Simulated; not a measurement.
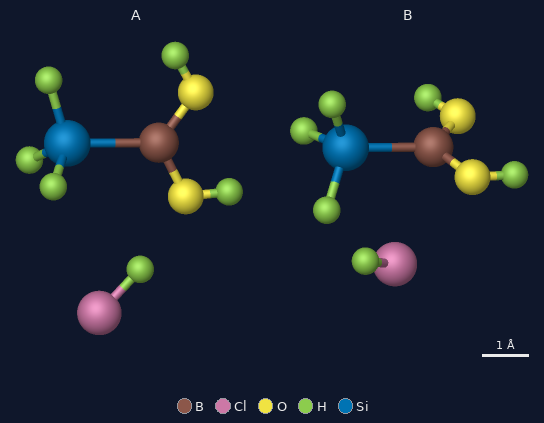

Two geometries of BSiH$_{6}$O$_{2}$Cl, drawn at one scale. One is the start of a relaxation, the other its converged end. A ball-and-stick model, seen at a tilt.

Computed with RKS B3LYP/def2-SVP. Settings: no spin polarisation; force threshold 0.03 eV/Å; at most 50 steps.

Which geometry has the lower energy?

Answer. Structure A is the relaxed one. The run was meant to prepare an end point of a later path (reaction) calculation, from a guessed geometry; whether the relaxed structure still is that end point isn't judged here. After 38 accepted moves (43 points after the start) the energy has fallen by 5.66 kcal/mol. The largest force component goes from 0.8 to 0.022 eV/Å. The line search rejected the trial steps at points 2, 6, 10, 30, 38 of the run, counted from 0. The forces were under the threshold at step 8 (counted from 0), but the run went on from there. An H atom moves most after the best rigid fit: 2.14 Å. Largest moves by element: H 2.14 Å, Cl 1.47 Å, O 1.46 Å, Si 0.26 Å, B 0.16 Å. Among the contacts that change: B–Si 1.980 → 2.046 Å, B–O 1.360 → 1.372 Å, Cl–H 1.314 → 1.306 Å, H–Si 1.498 → 1.492 Å. Bond angles that change, for instance: B–Si–H 112.4° → 108.8°, O–B–Si 116.4° → 118.5°. Among other motions, groups turn about B–Si by about 100°. The run took 2.2 min on 2 threads of Arm Neoverse V1 (shared host), peak memory 0.24 GiB.
